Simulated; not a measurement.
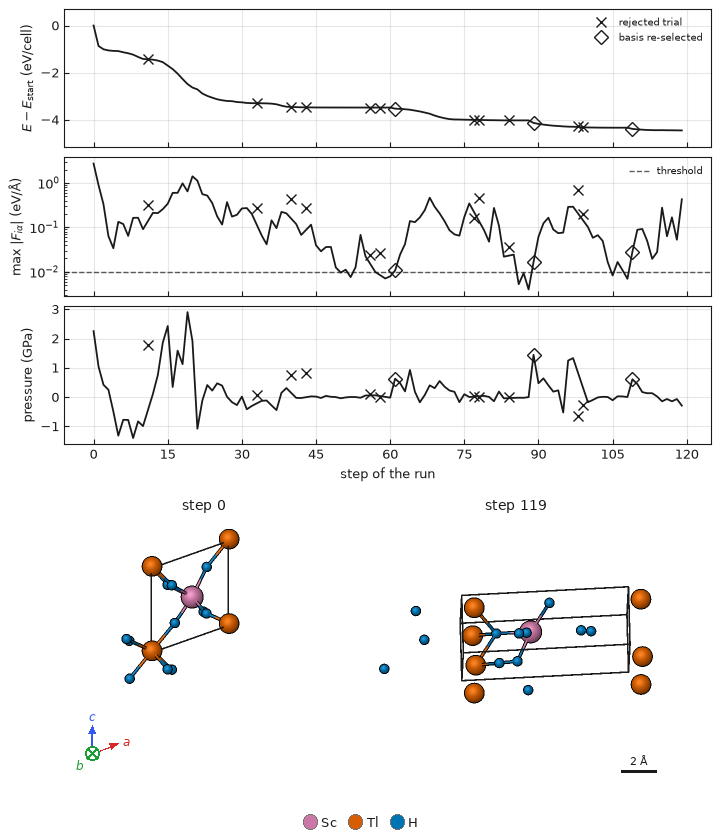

First and last geometry of a relaxation of solid ScTlH$_{6}$ (built on the MgZrF6-225 type type), with the history of the run. Style: ball-and-stick. Shown: the cell of the calculation, reduced to other axes, along the b axis. Lengths and directions refer to the drawn axes.

Case: shaken.

Computed with DFT, PBEsol, plane waves, PAW. Set-up: plane-wave cutoff 420 eV; k-point mesh 4 × 4 × 4; occupations fermi dirac; smearing width 0.05 eV; no spin polarisation; cell and atoms relaxed; force threshold 0.01 eV/Å; at most 120 steps.

Did the run converge, and what did it change?

Answer. The relaxation stopped without meeting its thresholds, so the last structure isn't shown to be converged. After 105 accepted moves (119 points after the start) the energy has fallen by 4.453 eV per cell of the calculation. Largest force component: 2.7 eV/Å at the start, 0.43 eV/Å at the end. The pressure goes from 2.25 to −0.29 GPa. The line search rejected the trial steps at points 11, 33, 40, 43, 56, 58, 77, 78 and more of the run, counted from 0. The SCF was repeated 3 times at an unchanged geometry on a basis and grid sized afresh for the cell, which shifted the energy by 0.107 eV per cell of the calculation at most. An H atom moves most relative to the cell: 1.88 Å along [−2 0 1]. Largest moves by element: H 1.88 Å, Tl 1.24 Å, Sc 1.16 Å. The drawn cell changes as follows: a 5.402 → 9.670 Å (+79.0 %), b 5.466 → 3.319 Å (−39.3 %), c 5.529 → 3.315 Å (−40.1 %), α 61.8° → 119.8°, β 60.9° → 88.7°, γ 60.8° → 88.4°; the volume changes by −22.2 %. Near-neighbour distances that change, for instance: H–Sc 8.983 → 2.104 Å, H–Sc 8.598 → 1.942 Å, Sc–Sc 9.433 → 3.327 Å, H–Tl 7.442 → 2.454 Å. New near contacts form, among them: H–H (2.98 → 0.78 Å), H–Sc (4.08 → 1.94 Å), H–Sc (4.23 → 2.20 Å), H–Sc (4.50 → 2.09 Å). Near contacts open, among them: H–Sc (1.64 → 3.01 Å), H–Sc (2.14 → 3.49 Å), H–Tl (1.63 → 3.37 Å), H–Tl (1.82 → 3.40 Å). Among the angles between lasting bonds that change: H–Sc–H 171.5° → 126.7°, H–Sc–H 92.3° → 58.6°, H–Sc–H 91.2° → 120.0°. The space group stays P1 (No. 1). The run took 5 min on 4 threads of Arm Neoverse V1, on a shared host, peak memory 0.54 GiB.
